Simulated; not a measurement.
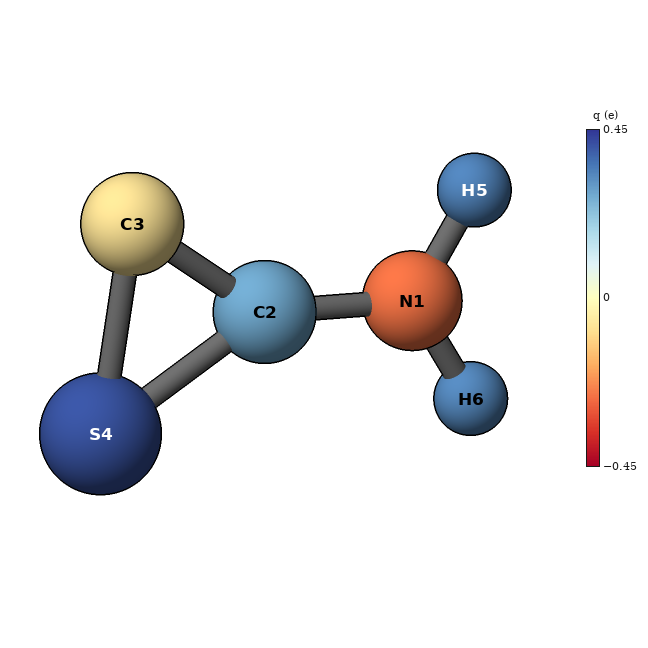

Atoms are coloured by their Mulliken charges. Charge +1, singlet. The computed structure is the end point of a PBE0-D4/def2-TZVP optimisation. No frequency run is at hand to confirm it as a minimum. Properties computed with RKS PBE0-D4/def2-TZVP.

> Which atom carries the highest charge (most positive or least negative)?

S4 (0.40 e).

> And the lowest?

N1 (−0.26 e).

Give the Mulliken charges atom by atom.

```
atom  value (e)
  N1      −0.26
  C2       0.27
  C3      −0.07
  S4       0.40
  H5       0.33
  H6       0.33
```

Mulliken values depend strongly on the basis set and can even reverse the polarity of a bond.

Cost: the PBE0-D4/def2-TZVP run behind this (6 atoms in its input) took 23 s (wall time) on 2 threads of Arm Neoverse V1. The host was shared, and the program was a development build.
